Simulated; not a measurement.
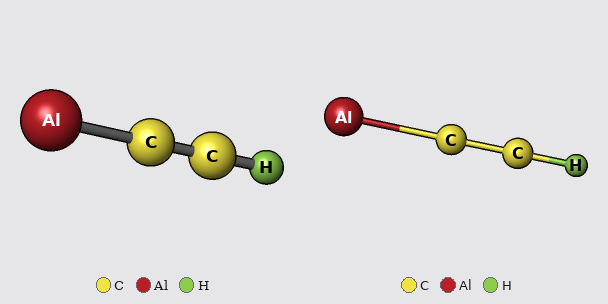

Two views of one molecule.

Computed geometry: PBE0-D4/def2-TZVP optimisation. No frequency run is at hand to confirm it as a minimum.

> What is the molecular formula?

C2HAl, 4 atoms: 2 carbon, 1 hydrogen and 1 aluminium.

> How many atoms are distinct by symmetry?

4: 1 C, 1 C, 1 Al, 1 H.

> Give the symmetry (Schoenflies symbol).

C∞v.

> Count the bonded pairs by element.

1 C–C, 1 C–Al, 1 C–H. Sticks follow a distance rule.

The parts below concern this one geometry. Atoms keep their numbers from picture to picture.

### Dipole moment

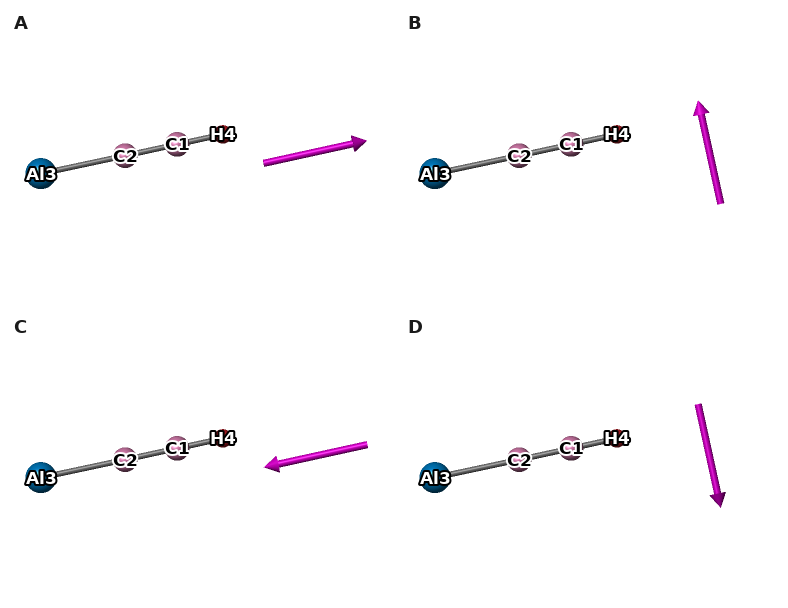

The same molecule four times, each with an arrow. No frequency run is at hand to confirm it as a minimum. Level of theory: RKS PBE0-D4/def2-TZVP.

> Which arrow points along the dipole moment, from the negative to the positive end?

A. The dipole moment is 0.79 D; it points from the side of Al3 to the side of H4 (the outermost atoms at the two ends).

### Electronic properties

No frequency run is at hand to confirm it as a minimum. Method: RKS PBE0-D4/def2-TZVPP.

> Give the HOMO energy (Kohn–Sham orbital) at this level.

−6.37 eV.

> Give the LUMO energy (Kohn–Sham orbital) at this level.

−1.85 eV.

### Charges

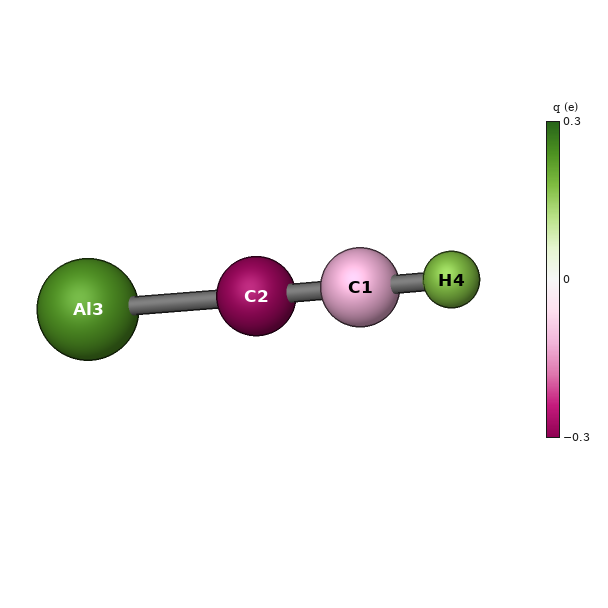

Atoms are coloured by their Mulliken charges. No frequency run is at hand to confirm it as a minimum. Level of theory: RKS PBE0-D4/def2-TZVP.

> Which atom carries the highest charge (most positive or least negative)?

Al3 (0.23 e).

> And the lowest?

C2 (−0.28 e).

Give the Mulliken charges atom by atom.

```csv
atom,value (e)
C1,−0.13
C2,−0.28
Al3,0.23
H4,0.18
```

Mulliken values depend strongly on the basis set and can even reverse the polarity of a bond.

Wall times with 4 atoms in the input: PBE0-D4/def2-TZVPP, 0.75 s; PBE0-D4/def2-TZVP, 4.4 s. They ran on 2 threads of Arm Neoverse V2. Launch command: `dft run in.yaml --threads 2 --pin off --events-out ev --progress --plain --max-ram 4352MiB`. Each time covers all that its run computed. The hosts were shared, and the program was a development build.
